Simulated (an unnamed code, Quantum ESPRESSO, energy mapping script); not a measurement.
# CrTe in the zinc-blende structure: J from the energies of magnetic orders

How strongly do the moments of CrTe in the zinc-blende structure couple under PBE+U (3.85 eV), QE, GBRV? The plan is to run several orders and fit a Heisenberg model.

Method: PBE with U = 3.85 eV on Cr d, ortho-atomic projectors; plane waves, U on orthogonalised atomic orbitals unless named otherwise, collinear spin, no spin–orbit coupling, in Quantum ESPRESSO 7.5.

## (1) Starting point

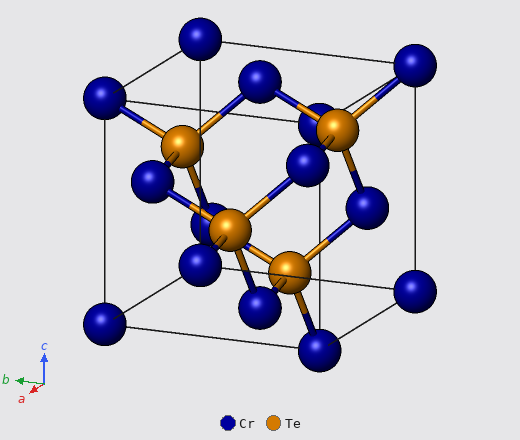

Start, viewed from a free direction; chromium blue, tellurium orange. This picture shows the conventional cell, with its axes. Bonds to atoms that aren't drawn are left out. Some periodic images of atoms are drawn too.

This cell was built for the study (zincblende prototype, lattice guessed from radii), not taken from an experiment; the compound need not form in this structure.

The cell was relaxed beforehand in the unnamed code under PBEsol with U = 3.68 eV on Cr d, ortho-atomic projectors, from parallel moments.

The U corrects the self-interaction that lets semilocal functionals spread d and f electrons too far. Its value here is typed, not computed. These runs use Quantum ESPRESSO.

## (2) Which atoms carry moments

One run in the crystal's own cell, under PBE with U = 2.8 eV on Cr d, ortho-atomic projectors, Quantum ESPRESSO with GBRV potentials, shows which elements keep a moment. Transition or f elements with 0.3 μB or more enter the spin model; moments induced on other atoms do not.

pw.in

```
&control
  calculation = 'scf'
  prefix = 'pw'
  outdir = './tmp/'
  pseudo_dir = './pseudo/'
  verbosity = 'low'
/
&system
  ibrav = 0
  nat = 2
  ntyp = 2
  ecutwfc = 45
  ecutrho = 360
  nbnd = 20
  occupations = 'smearing'
  smearing = 'fd'
  degauss = 0.00367493
  nspin = 2
  starting_magnetization(1) = 0.2143
/
&electrons
  conv_thr = 5.0e-09
  electron_maxstep = 120
  mixing_beta = 0.3
  mixing_mode = 'plain'
/
ATOMIC_SPECIES
  Cr 51.9961 Cr.upf
  Te 127.6000 Te.upf
CELL_PARAMETERS angstrom
  0.00000000 3.13401183 3.13401183
  3.13401183 0.00000000 3.13401183
  3.13401183 3.13401183 0.00000000
ATOMIC_POSITIONS crystal
  Cr 0.00000000 0.00000000 0.00000000
  Te 0.25000000 0.25000000 0.25000000
K_POINTS automatic
  6 6 6 0 0 0
HUBBARD {ortho-atomic}
U Cr-3d 2.8
```

Started as:

```sh
> OMP_NUM_THREADS=1 mpirun -n 8 pw.x -nk 8 -in pw.in > pw.out
```

The log of the run:

```text
Program PWSCF v.7.5 starts
[...]
unit-cell volume          =     415.4593 (a.u.)^3
     number of atoms/cell      =            2
[...]
number of electrons       =        20.00
     number of Kohn-Sham states=           20
     kinetic-energy cutoff     =      45.0000  Ry
     charge density cutoff     =     360.0000  Ry
     scf convergence threshold =      5.0E-09
[...]
Exchange-correlation= SLA  PW   PBE  PBE
[...]
Hubbard projectors: ortho-atomic
     Hubbard parameters of DFT+U (Dudarev formulation) in eV:
[...]
atomic species   magnetization
[...]
24 Sym. Ops. (no inversion) found
[...]
number of k points=    16  Fermi-Dirac smearing, width (Ry)=  0.0037
[...]
Number of occupied Hubbard levels =    3.4000
     Atomic wfc used for Hubbard projectors are orthogonalized
[...]
iteration #  1     ecut=    45.00 Ry     beta= 0.30
[...]
Number of occupied Hubbard levels =    3.7205
[...]
total energy              =    -201.56298300 Ry
     estimated scf accuracy    <       1.03685367 Ry
     total magnetization       =     3.78 Bohr mag/cell
     absolute magnetization    =     3.86 Bohr mag/cell
     iteration #  2     ecut=    45.00 Ry     beta= 0.30
[...]
total energy              =    -201.84156933 Ry
     estimated scf accuracy    <       0.29396774 Ry
     total magnetization       =     4.00 Bohr mag/cell
     absolute magnetization    =     4.58 Bohr mag/cell
     iteration #  3     ecut=    45.00 Ry     beta= 0.30
[...]
total energy              =    -201.88760949 Ry
     estimated scf accuracy    <       0.02743971 Ry
     total magnetization       =     4.00 Bohr mag/cell
     absolute magnetization    =     4.47 Bohr mag/cell
[...]
total energy              =    -201.89651907 Ry
[...]
iteration # 10     ecut=    45.00 Ry     beta= 0.30
[...]
total energy              =    -201.89651920 Ry
     estimated scf accuracy    <          7.2E-09 Ry
     total magnetization       =     4.00 Bohr mag/cell
     absolute magnetization    =     4.71 Bohr mag/cell
     iteration # 11     ecut=    45.00 Ry     beta= 0.30
[...]
Magnetic moment per site  (integrated on atomic sphere of radius R)
     atom   1 (R=0.253)  charge= 12.4397  magn=  3.8532
     atom   2 (R=0.253)  charge=  3.2377  magn= -0.2475
     End of self-consistent calculation
[...]
0.000  0.000  0.000  0.015 -0.000
       0.000  0.000  0.000 -0.000  0.049
     Number of occupied Hubbard levels =    4.5957
 ------ SPIN UP ------------
          k = 0.0000 0.0000 0.0000 (  2085 PWs)   bands (ev):
   -66.2982 -37.6937 -37.6937 -37.6937  -5.5804   2.6179   2.6179   2.6179
     3.7298   3.7298   7.5492   7.5492   7.5492   7.8575  11.0512  11.0512
    11.0512  15.2310  15.9543  15.9552
          k = 0.1179 0.1179-0.1179 (  2112 PWs)   bands (ev):
   -66.2982 -37.6942 -37.6938 -37.6938  -5.4362   2.3532   2.6642   2.6642
[...]
11.4665  14.8857  14.8857  15.3140
          k = 0.2357 0.2357-0.2357 (  2102 PWs)   bands (ev):
[...]
12.6333  14.9037  15.4139  15.4139
          k =-0.3536-0.3536 0.3536 (  2120 PWs)   bands (ev):
[...]
k = 0.2357 0.0000-0.0000 (  2105 PWs)   bands (ev):
[...]
k =-0.2357-0.4714 0.4714 (  2120 PWs)   bands (ev):
[...]
k =-0.1179-0.3536 0.3536 (  2122 PWs)   bands (ev):
[...]
k = 0.0000-0.2357 0.2357 (  2109 PWs)   bands (ev):
[...]
k =-0.7071 0.0000 0.0000 (  2100 PWs)   bands (ev):
[...]
k =-0.7071 0.2357 0.0000 (  2138 PWs)   bands (ev):
[...]
------ SPIN DOWN ----------
          k = 0.0000 0.0000 0.0000 (  2085 PWs)   bands (ev):
[...]
k = 0.3536 0.1179-0.1179 (  2106 PWs)   bands (ev):
[...]
k = 0.0000-0.2357 0.2357 (  2109 PWs)   bands (ev):
[...]
k = 0.4714 0.0000-0.0000 (  2108 PWs)   bands (ev):
[...]
k =-0.7071 0.0000 0.0000 (  2100 PWs)   bands (ev):
[...]
k =-0.2357-0.4714 0.7071 (  2113 PWs)   bands (ev):
[...]
k =-0.1179-0.3536 0.5893 (  2122 PWs)   bands (ev):
[...]
14.5487  15.9804  17.5804  18.5956
          k =-0.7071 0.2357 0.0000 (  2138 PWs)   bands (ev):
   -62.2098 -33.6619 -33.6605 -33.6602  -4.8832   2.3144   3.1624   3.5697
     8.0563   9.0443   9.8234   9.9583  10.4038  12.1107  12.5748  14.1040
    14.4042  17.6946  18.4522  18.5651
     the Fermi energy is     5.7543 ev
!    total energy              =    -201.89651924 Ry
     estimated scf accuracy    <          4.7E-09 Ry
     smearing contrib. (-TS)   =      -0.00053698 Ry
     internal energy E=F+TS    =    -201.89598226 Ry
     The total energy is F=E-TS. E is the sum of the following terms:
     one-electron contribution =    -136.62504203 Ry
     hartree contribution      =      72.97660618 Ry
     xc contribution           =     -37.14045149 Ry
     ewald contribution        =    -101.17590687 Ry
     Hubbard energy            =       0.06881194 Ry
     total magnetization       =     4.00 Bohr mag/cell
     absolute magnetization    =     4.71 Bohr mag/cell
     convergence has been achieved in  11 iterations
=------------------------------------------------------------------------------=
   JOB DONE.
=------------------------------------------------------------------------------=
```

Wall time 6.2 s (8 MPI ranks of Arm Neoverse V2, shared host); peak memory 0.8 GiB; 49 s of CPU time.

Spin moment in the sphere by atom:

```tsv
atom	spin moment in the sphere (μB)
Cr1	3.85
Te2	-0.25
```

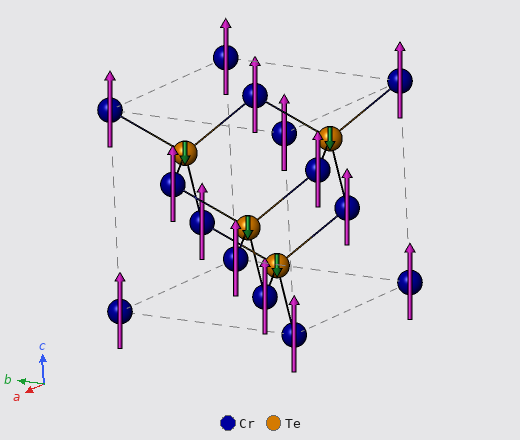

Spin moment in the sphere as arrows, the longest 3.85 μB. Up and down stand for the sign. Arrows give size and sign along the axis of quantisation, drawn up and down the page. Each arrow also spans its atom, so small moments look longer than they are. The two directions have two colours. Bonds to atoms that aren't drawn are left out. Some periodic images of atoms are drawn too.

The run ends ferromagnetic; Cr carries the moments.

## (3) Order 1: parallel, cell A of 4 atoms

The parallel order is the zero of energy for this cell and mesh.

The potential files are GBRV's for PBE; pw.x takes the functional from them.

pw.in

```
&control
  calculation = 'scf'
  prefix = 'pw'
  outdir = './tmp/'
  pseudo_dir = './pseudo/'
  verbosity = 'low'
/
&system
  ibrav = 0
  nat = 4
  ntyp = 2
  ecutwfc = 45
  ecutrho = 360
  nbnd = 35
  occupations = 'smearing'
  smearing = 'fd'
  degauss = 0.00367493
  nspin = 2
  starting_magnetization(1) = 0.2143
/
&electrons
  conv_thr = 1.0e-08
  electron_maxstep = 120
  mixing_beta = 0.3
  mixing_mode = 'plain'
/
ATOMIC_SPECIES
  Cr 51.9961 Cr.upf
  Te 127.6000 Te.upf
CELL_PARAMETERS angstrom
  0.00000000 -3.13401183 -3.13401183
  -3.13401183 0.00000000 -3.13401183
  3.13401183 3.13401183 -6.26802366
ATOMIC_POSITIONS crystal
  Cr 0.50000000 0.50000000 0.50000000
  Cr 0.00000000 0.00000000 0.00000000
  Te 0.12500000 0.12500000 0.62500000
  Te 0.62500000 0.62500000 0.12500000
K_POINTS automatic
  8 8 8 0 0 0
HUBBARD {ortho-atomic}
U Cr-3d 3.85
```

The log of the run:

```text
[banner, memory and clock lines left out]
Program PWSCF v.7.5 starts
[...]
unit-cell volume          =     830.9186 (a.u.)^3
     number of atoms/cell      =            4
[...]
number of electrons       =        40.00
     number of Kohn-Sham states=           35
     kinetic-energy cutoff     =      45.0000  Ry
     charge density cutoff     =     360.0000  Ry
     scf convergence threshold =      1.0E-08
[...]
Exchange-correlation= SLA  PW   PBE  PBE
[...]
Hubbard projectors: ortho-atomic
     Hubbard parameters of DFT+U (Dudarev formulation) in eV:
[...]
atomic species   magnetization
[...]
6 Sym. Ops. (no inversion) found
[...]
number of k points=    65  Fermi-Dirac smearing, width (Ry)=  0.0037
[...]
Number of occupied Hubbard levels =    6.8000
     Atomic wfc used for Hubbard projectors are orthogonalized
[...]
iteration #  1     ecut=    45.00 Ry     beta= 0.30
[...]
Number of occupied Hubbard levels =    7.6040
[...]
total energy              =    -403.16344971 Ry
     estimated scf accuracy    <       1.81030245 Ry
     total magnetization       =     7.85 Bohr mag/cell
     absolute magnetization    =     8.05 Bohr mag/cell
     iteration #  2     ecut=    45.00 Ry     beta= 0.30
[...]
total energy              =    -403.65819234 Ry
     estimated scf accuracy    <       0.39860418 Ry
     total magnetization       =     8.00 Bohr mag/cell
     absolute magnetization    =     9.35 Bohr mag/cell
     iteration #  3     ecut=    45.00 Ry     beta= 0.30
[...]
total energy              =    -403.72643083 Ry
     estimated scf accuracy    <       0.06207170 Ry
     total magnetization       =     8.00 Bohr mag/cell
     absolute magnetization    =     9.15 Bohr mag/cell
     iteration #  4     ecut=    45.00 Ry     beta= 0.30
[...]
total energy              =    -403.74064000 Ry
     estimated scf accuracy    <       0.00689508 Ry
     total magnetization       =     8.00 Bohr mag/cell
     absolute magnetization    =     9.32 Bohr mag/cell
     iteration #  5     ecut=    45.00 Ry     beta= 0.30
[...]
total energy              =    -403.74259957 Ry
     estimated scf accuracy    <       0.00290212 Ry
     total magnetization       =     8.00 Bohr mag/cell
     absolute magnetization    =     9.54 Bohr mag/cell
     iteration #  6     ecut=    45.00 Ry     beta= 0.30
[...]
total energy              =    -403.74290821 Ry
     estimated scf accuracy    <       0.00127093 Ry
     total magnetization       =     8.00 Bohr mag/cell
     absolute magnetization    =     9.55 Bohr mag/cell
     iteration #  7     ecut=    45.00 Ry     beta= 0.30
[...]
total energy              =    -403.74327512 Ry
     estimated scf accuracy    <       0.00025027 Ry
     total magnetization       =     8.00 Bohr mag/cell
     absolute magnetization    =     9.58 Bohr mag/cell
     iteration #  8     ecut=    45.00 Ry     beta= 0.30
[...]
total energy              =    -403.74330241 Ry
     estimated scf accuracy    <       0.00004920 Ry
     total magnetization       =     8.00 Bohr mag/cell
     absolute magnetization    =     9.60 Bohr mag/cell
     iteration #  9     ecut=    45.00 Ry     beta= 0.30
[...]
total energy              =    -403.74331416 Ry
     estimated scf accuracy    <       0.00000194 Ry
     total magnetization       =     8.00 Bohr mag/cell
     absolute magnetization    =     9.61 Bohr mag/cell
     iteration # 10     ecut=    45.00 Ry     beta= 0.30
[...]
total energy              =    -403.74331462 Ry
     estimated scf accuracy    <       0.00000233 Ry
     total magnetization       =     8.00 Bohr mag/cell
     absolute magnetization    =     9.62 Bohr mag/cell
     iteration # 11     ecut=    45.00 Ry     beta= 0.30
[...]
total energy              =    -403.74331506 Ry
     estimated scf accuracy    <       0.00000003 Ry
     total magnetization       =     8.00 Bohr mag/cell
     absolute magnetization    =     9.62 Bohr mag/cell
     iteration # 12     ecut=    45.00 Ry     beta= 0.30
[...]
total energy              =    -403.74331510 Ry
     estimated scf accuracy    <       0.00000002 Ry
     total magnetization       =     8.00 Bohr mag/cell
     absolute magnetization    =     9.62 Bohr mag/cell
     iteration # 13     ecut=    45.00 Ry     beta= 0.30
[...]
Magnetic moment per site  (integrated on atomic sphere of radius R)
     atom   1 (R=0.253)  charge= 12.4548  magn=  3.9131
     atom   2 (R=0.253)  charge= 12.4548  magn=  3.9131
     atom   3 (R=0.253)  charge=  3.2363  magn= -0.2779
     atom   4 (R=0.253)  charge=  3.2363  magn= -0.2779
     End of self-consistent calculation
     =================== HUBBARD OCCUPATIONS ===================
     ------------------------ ATOM    1 ------------------------
     Tr[ns(  1)] (up, down, total) =   4.46243  0.14924  4.61167
     Atomic magnetic moment for atom   1 =   4.31320
     SPIN  1
     eigenvalues:
       0.853  0.853  0.855  0.951  0.951
     eigenvectors (columns):
       0.001  0.000 -0.000  0.203 -0.979
      -0.199 -0.792  0.577  0.001 -0.000
      -0.586  0.568  0.577 -0.001 -0.001
      -0.000  0.001  0.000  0.979  0.203
       0.785  0.224  0.577 -0.000  0.001
     occupation matrix ns (before diag.):
       0.951  0.000  0.000 -0.000 -0.000
       0.000  0.854  0.001  0.000  0.001
       0.000  0.001  0.854 -0.000  0.001
      -0.000  0.000 -0.000  0.951 -0.000
[...]
SPIN  2
     eigenvalues:
[...]
eigenvectors (columns):
[...]
occupation matrix ns (before diag.):
[...]
------------------------ ATOM    2 ------------------------
     Tr[ns(  2)] (up, down, total) =   4.46243  0.14924  4.61167
     Atomic magnetic moment for atom   2 =   4.31320
     SPIN  1
     eigenvalues:
[...]
eigenvectors (columns):
[...]
occupation matrix ns (before diag.):
[...]
SPIN  2
     eigenvalues:
[...]
eigenvectors (columns):
[...]
occupation matrix ns (before diag.):
       0.013 -0.000 -0.000 -0.000  0.000
      -0.000  0.041 -0.000 -0.000 -0.000
      -0.000 -0.000  0.041  0.000 -0.000
      -0.000 -0.000  0.000  0.013 -0.000
       0.000 -0.000 -0.000 -0.000  0.041
     Number of occupied Hubbard levels =    9.2233
     Number of k-points >= 100: set verbosity='high' to print the bands.
     the Fermi energy is     5.6418 ev
!    total energy              =    -403.74331512 Ry
     estimated scf accuracy    <          5.1E-09 Ry
     smearing contrib. (-TS)   =      -0.00141324 Ry
     internal energy E=F+TS    =    -403.74190189 Ry
     The total energy is F=E-TS. E is the sum of the following terms:
     one-electron contribution =    -273.50968099 Ry
     hartree contribution      =     146.28280567 Ry
     xc contribution           =     -74.33649680 Ry
     ewald contribution        =    -202.35181373 Ry
     Hubbard energy            =       0.17328397 Ry
     total magnetization       =     8.00 Bohr mag/cell
     absolute magnetization    =     9.62 Bohr mag/cell
     convergence has been achieved in  13 iterations
```

It took 54 s on 8 MPI ranks; peak memory 1.6 GiB.

Spin moment in the sphere by atom:

```tsv
atom	spin moment in the sphere (μB)
Cr1	3.91
Cr2	3.91
Te3	-0.28
Te4	-0.28
```

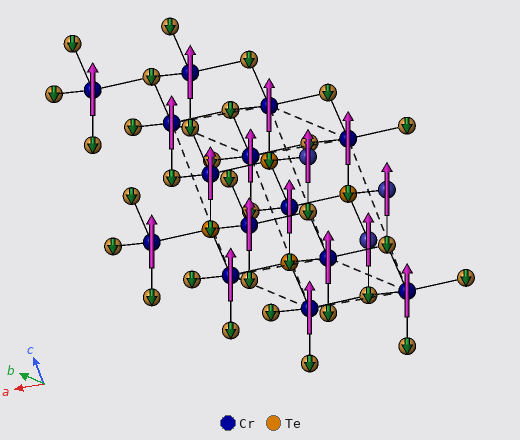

Spin moment in the sphere as arrows, the longest 3.91 μB. Up and down stand for the sign. Arrows give size and sign along the axis of quantisation, drawn up and down the page. Each arrow also spans its atom, so small moments look longer than they are. The two directions have two colours. 1×2×1 cells are drawn. Some periodic images of atoms are drawn too.

The run ends ferromagnetic.

[end of part 1 of 2]

[Logs and program files are shortened in this print: banners, set-up blocks, solver, clock and traceback lines can be left out without a mark of their own.]

[Logs are printed without paths, hosts, clocks, repeated set-up lines and the standing remarks that a program may print on its own settings, such as how far it seeks lower states.]

[Hosts, paths, dates, database ids (printed as entryN), source tags and the programs' standing remarks are cut or masked in the printed files.]

[Where a cell is said to come from a database of computed structures, the database is the Materials Project.]
